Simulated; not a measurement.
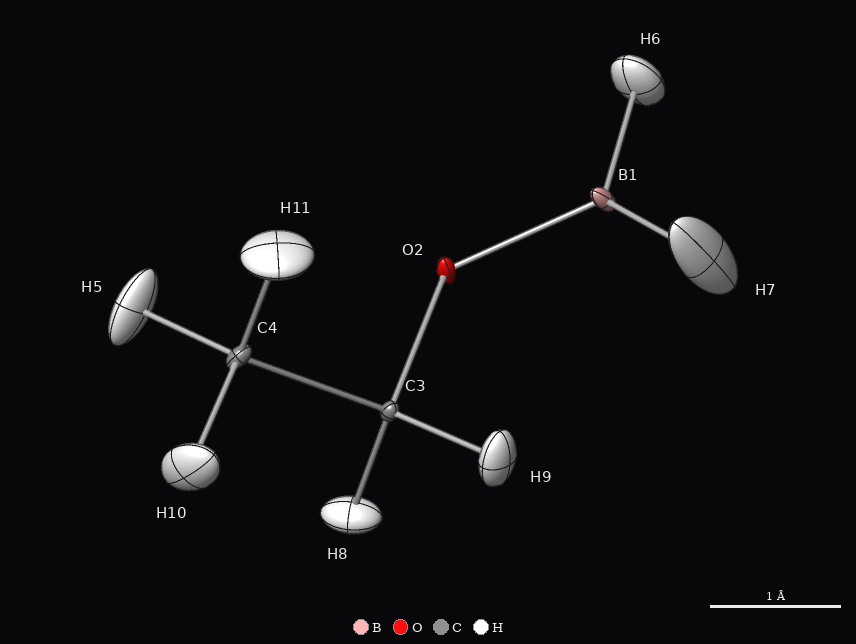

Displacement ellipsoids at the 50 % level, from the internal vibrations of the free molecule (harmonic, no overall translation or rotation; no half-axis is drawn under 0.075 Å). Vibrations computed with RKS PBE0-D4/def2-TZVP. Temperature: 100 K.

List U_eq and the three principal root-mean-square amplitudes for each kind of atom.

| atom | U_eq (Å²) | rms amplitudes (Å) |
| --- | --- | --- |
| B1 | 0.0046 | 0.028, 0.037, 0.108 |
| O2 | 0.0034 | 0.027, 0.034, 0.091 |
| C3 | 0.0020 | 0.031, 0.035, 0.061 |
| C4 | 0.0026 | 0.024, 0.034, 0.078 |
| H5 | 0.0233 | 0.079, 0.134, 0.214 |
| H6 | 0.0196 | 0.088, 0.131, 0.184 |
| H7 | 0.0434 | 0.082, 0.136, 0.324 |
| H8 | 0.0147 | 0.085, 0.112, 0.156 |
| H9 | 0.0157 | 0.080, 0.116, 0.165 |
| H10 | 0.0200 | 0.086, 0.132, 0.187 |
| H11 | 0.0234 | 0.083, 0.170, 0.186 |

Timing: the PBE0-D4/def2-TZVP vibrational analysis behind this (11 atoms in its input) took 78 s of wall time on 4 threads (processor not recorded). The program was a development build.
